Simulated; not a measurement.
# Dielectric response of CdF2 (110) films, part 4 of 4

How well do thin fluorite CdF2 (110) films screen a perpendicular field?

Plane-wave DFT, LDA, built-in PAW.

So far. Step 18 (Field on, atoms free, 27 atoms, units 9, field -0.05 …): The dipole is -0.0838 e·Å, and the gap on the mesh 2.766 eV. Step 19 (Response with the atoms relaxed, 27 atoms, units 9): The induced dipole is that of a conductor 14.77 Å thick.

## Step 20: Electronic ε from the series

This step: plane-wave DFT, LDA, built-in PAW; permittivity from the thickness series, atoms held.

Each added layer adds t(1 − 1/ε) to the dipole term, so the slope against thickness gives ε without a choice of where the film ends.

This step gave:

* slope: 0.6624
* intercept of the fit: 1.375 Å
* ε of the interior: 2.962

Equivalent conductor thickness against distance between the outer atoms:

| distance between the outer atoms (Å) | equivalent conductor thickness (Å) |
| --- | --- |
| 5.56 | 5.05 |
| 9.22 | 7.49 |
| 14.72 | 11.1 |

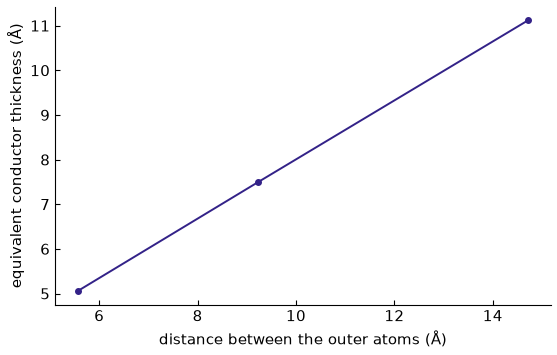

Equivalent conductor thickness against distance between the outer atoms.

By hand, from the thinnest and the thickest film: slope = (11.120 − 5.054) / (14.718 − 5.561) = 0.662, so ε = 1/(1 − 0.662) = 2.96.

## Step 21: Static ε from the series

This step: plane-wave DFT, LDA, built-in PAW; permittivity from the thickness series, atoms relaxed.

The same fit for the relaxed films. The nearer its slope lies to 1, the more ε hangs on small errors.

This step gave:

```
slope                : 0.8768
intercept of the fit : 1.862 Å
ε of the interior    : 8.118
```

Equivalent conductor thickness against distance between the outer atoms:

| distance between the outer atoms (Å) | equivalent conductor thickness (Å) |
| --- | --- |
| 5.56 | 6.74 |
| 14.72 | 14.8 |

By hand, from the thinnest and the thickest film: slope = (14.769 − 6.738) / (14.720 − 5.561) = 0.877, so ε = 1/(1 − 0.877) = 8.12. One nm of such a film has the capacitance of 3.9/8.12 = 0.48 nm of SiO₂ (its equivalent oxide thickness).

## Step 22: A changed input

This step: plane-wave DFT, LDA, built-in PAW.

System of this step: CdF2 (110), 4 units. The cell holds 12 atoms: 4 Cd and 8 F. Cell: a = 3.811 Å, b = 5.390 Å, c = 23.717 Å, α = 90.0°, β = 90.0°, γ = 90.0°. It derives from CdF2 (fluorite CdF2). Vacuum lies along c.

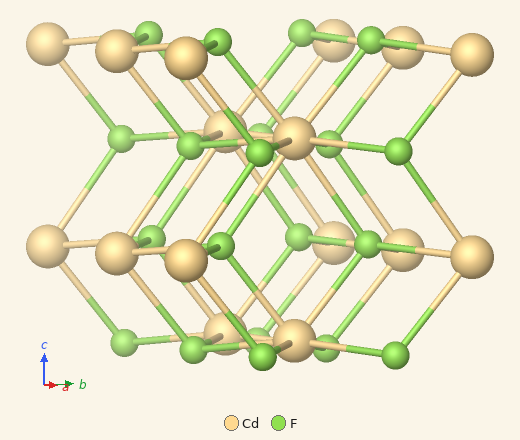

The cell of this step (cadmium orange, fluorine green). 2×1×1 cells are drawn. Some periodic images of atoms are drawn too.

A run with a changed input: it repeats the earlier run at 0.1 V/Å, 4 units with efield.amplitude from 0.1 to 0.05 and efield.dipole_correction from true to false.

Contents of input.yaml:

```yaml
crystal:
  lattice:
    - [3.81130555, 0.0, 0.0]
    - [0.0, 5.39, 0.0]
    - [0.0, 0.0, 23.7169583259]
  atoms:
    - { symbol: Cd, position: [0.5, 0.5, 0.3917326758] }
    - { symbol: F, position: [0.0, 0.732021631, 0.3827634684] }
    - { symbol: F, position: [0.0, 0.267978369, 0.3827634684] }
    - { symbol: Cd, position: [0.0, 0.0, 0.4560053305] }
    - { symbol: F, position: [0.5, 0.2425597365, 0.4636781528] }
    - { symbol: F, position: [0.5, 0.7574402635, 0.4636781528] }
    - { symbol: Cd, position: [0.5, 0.5, 0.5439948558] }
    - { symbol: F, position: [0.0, 0.7425594051, 0.5363223423] }
    - { symbol: F, position: [0.0, 0.2574405949, 0.5363223423] }
    - { symbol: Cd, position: [0.0, 0.0, 0.6082672121] }
    - { symbol: F, position: [0.5, 0.232021393, 0.6172359993] }
    - { symbol: F, position: [0.5, 0.767978607, 0.6172359993] }
kpoints:
  mp_grid: { grid: [8, 6, 1] }
hamiltonian:
  xc: lda
scf:
  occupations: { method: fixed }
  convergence: { dr2_threshold: 1.0e-10 }
efield:
  axis: 3
  dipole_correction: false
  ramp_position: 0.97
  ramp_width: 0.06
  amplitude: 0.05
output:
  write_potential: true
  write_density: true
  volumetric_format: npy
```

The run is started by

```console
$ dft run input.yaml --threads 4 --pin off --max-ram 8192MiB --backend cpu --events-out ev --progress --plain --runs-dir out
```

Numbers of over 12 decimals in the logs are rounded to 6 here.

The program printed:

```text
[...]
Crystal: 12 atoms, lattice volume = 487.216 Å³
Basis set: ecut = 420 eV, 9461 PW (Γ)
Bands: 82, of which v1, the nominal top of the filled ones, is band 68 counted from 1 (67 counted from 0)
Symmetry: 4 space group operations
k-points: 20 of 48
[...]
SCF iter   1: F=—  HF=-38823.588241 eV  |F-HF|=—  |Δ(HF+E_count)|=         —  Δρ=1.23e-2  dr2=5.26e-1  ethr=1.77e-3  p=0.000 e·Å  V_vac-E_F(+/−)=7.80/6.72 eV  ⟨swp⟩=5.5  Hψ=5970  notcnv=0  defer=237
[...]
SCF iter  11: F=-38823.428632 eV  HF=-38823.428632 eV  |F-HF|=1.24e-10  |Δ(HF+E_count)|=  9.46e-11  Δρ=5.97e-8  dr2=1.20e-11  ethr=1.00e-12  p=0.036 e·Å  V_vac-E_F(+/−)=8.20/7.15 eV  ⟨swp⟩=16.2  Hψ=7623  notcnv=0
SCF 1 converged in 11 iterations: F = -38823.428632 eV  dr2 = 1.20e-11
[...]
SCF converged after 11 iterations
Free energy (F): -38823.428632 eV
[...]
Internal energy: -38823.428632 eV  (E = F + TS)
E sigma→0 (E₀):  -38823.428632 eV
Fermi energy:    -3.209108 eV
Dipole field:    D = 0.013539 V/Å  (p = 0.036454 e·Å, saw-weighted)
Work function:   not extracted (applied field tilts the vacuum); planar V_es + V_field profile in the machine report
[...]
--- Band table (eV; the first three rows and the last of 20) ---
  k-point 0: bands = [... 64 lower, -3.6317, -3.5194, -3.5180, -3.4095, -0.3635, 0.5965, 2.4066, 4.0019, ... 10 higher]
  k-point 1: bands = [... 64 lower, -3.6506, -3.6455, -3.5319, -3.5096, -0.0860, 0.7612, 2.4752, 3.7966, ... 10 higher]
  k-point 2: bands = [... 64 lower, -3.7566, -3.6917, -3.6714, -3.5579, 0.5522, 1.1122, 2.5564, 3.0558, ... 10 higher]
  k-point 19: bands = [... 64 lower, -3.9006, -3.8792, -3.5870, -3.5441, 2.7516, 2.8982, 4.0359, 4.0750, ... 10 higher]
```

It took 29 s on 4 threads of Arm Neoverse V1, shared host; peak memory 1.5 GiB; 1.9 min of CPU time.

| quantity | this run | earlier run | difference |
| --- | --- | --- | --- |
| dipole along the normal (e·Å) | 0.03645 | 0.05737 | -0.021 |
| gap on the k-mesh (eV) | 2.846 | 2.810 | 0.036 |

The applied field differs between the two, so the dipoles differ in any case.

With the dipole correction off, the periodic images add a field of their own to the typed one.

Besides the dipole, what moves beyond 0.01 in its unit (for the dipole 0.5 % and 5e-5 e·Å): gap on the k-mesh (+0.0358 eV).

These numbers are not those of the isolated slab.

## Step 23: Varying the input

An input spoilt on purpose, to show how the run answers: it repeats the earlier run at 0.1 V/Å, 4 units with efield.axis from 3 to 0, and scf.max_iter set to 60.

input.yaml, as its differences from that of step 22:

```diff
@@ -25,8 +25,9 @@
   convergence: { dr2_threshold: 1.0e-10 }
+  max_iter: 60
 efield:
-  axis: 3
-  dipole_correction: false
+  axis: 0
+  dipole_correction: true
   ramp_position: 0.97
   ramp_width: 0.06
-  amplitude: 0.05
+  amplitude: 0.1
 output:
```

The program printed:

```text
Error: invalid value for `efield.axis`: must be in [1, 3]; got 0
```

It took 0.03 s on 4 threads; peak memory 0.03 GiB.

The program refused the input before any cycle.

The program's message: “Error: invalid value for `efield.axis`: must be in [1, 3]; got 0”

The fault put into the input: an axis of 0, outside the range 1 to 3.

## Step 24: Results

```json
{"electronic ε from the thickness series": "2.96", "static ε from the thickness series": "8.12", "local electronic ε, middle of 9 units": "2.93"}
```

The films give an electronic ε of 2.96 and a static ε of 8.12. The slope of the series and the field inside the thickest film give 2.96 and 2.93, in agreement. Ions raise ε from 2.96 to 8.12. The static value rests on two thicknesses alone. The in-plane lattice constants are held at typed bulk values. Semilocal functionals tend to overestimate the electronic ε a little.

[Logs are printed without paths, hosts, clocks, repeated set-up lines and the standing remarks that a program may print on its own settings, such as how far it seeks lower states.]

[Hosts, paths, dates, database ids (printed as entryN), source tags and the programs' standing remarks are cut or masked in the printed files.]

[Maps of the electrostatic potential energy from the program leave out the sawtooth potential of an applied field or a dipole correction, so their vacuum need not be flat; planar profiles and work functions include it.]
